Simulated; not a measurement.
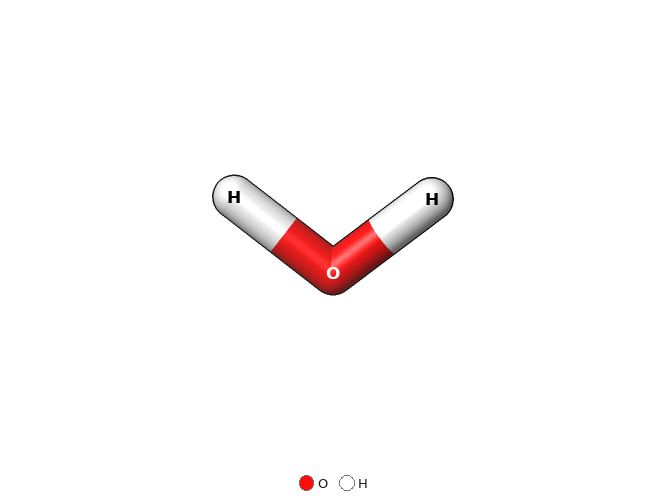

Stick drawing of a structure. Every bond is drawn as one stick, whatever its order.

Which formula does it have?

H2O, 3 atoms: 2 hydrogen and 1 oxygen.

Which point group does it belong to?

C2v.

How many bonds of each kind are drawn?

2 O–H. Sticks follow a distance rule.

The parts below concern this one geometry. Atoms keep their numbers from picture to picture. Computed geometry: PBE0-D4/def2-TZVP optimisation.

## Geometry

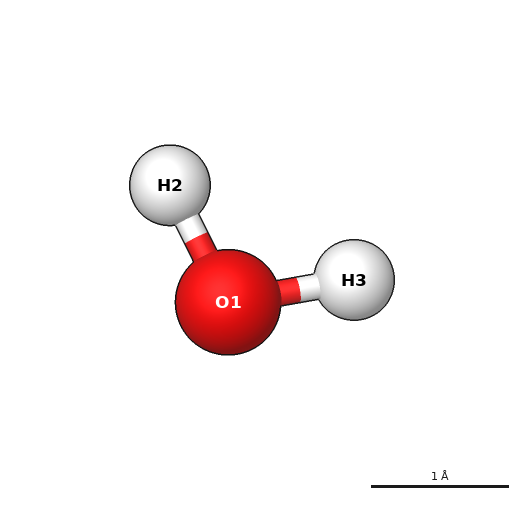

The atoms are numbered.

List the bonds and their lengths.

```json
{"bond": "O1–H2", "length (Å)": "0.960"}
{"bond": "O1–H3", "length (Å)": "0.960"}
```

## Electronic properties

Properties computed with RKS PBE0-D4/def2-TZVP.

Estimate the harmonic zero-point energy.

56.4 kJ/mol.

What is the dipole moment?

2.07 D.

## Vibrations

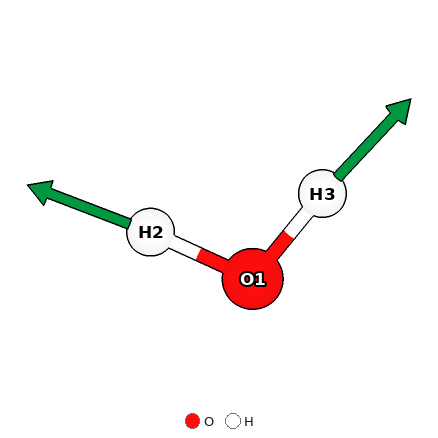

The arrows show one normal mode. Harmonic vibrations computed with RKS PBE0-D4/def2-TZVP at a stationary point of the same level.

Describe the motion.

Mostly in-phase stretching of 2 O–H bonds.

Estimate its harmonic wavenumber.

3852 cm⁻¹; it is mode 2 of 3 counted from the lowest.

## Charges

The questions are on Mulliken charges. Method: RKS PBE0-D4/def2-TZVP.

List the Mulliken charges.

| atom | value (e) |
| --- | --- |
| O1 | −0.65 |
| H2 | 0.32 |
| H3 | 0.32 |

Mulliken values depend strongly on the basis set and can even reverse the polarity of a bond.

Wall times with 3 atoms in the input: PBE0-D4/def2-TZVP vibrational analysis, 2.4 s; PBE0-D4/def2-TZVP relaxation, 2.5 s. They ran on 4 threads of Intel Xeon at 2.5 GHz. Launch command: `dft run in.yaml --threads 4 --pin off --events-out ev --progress --plain --max-ram 9574MiB`. This isn't a like-for-like benchmark. The hosts were shared, so the times are rough. The program was a development build.
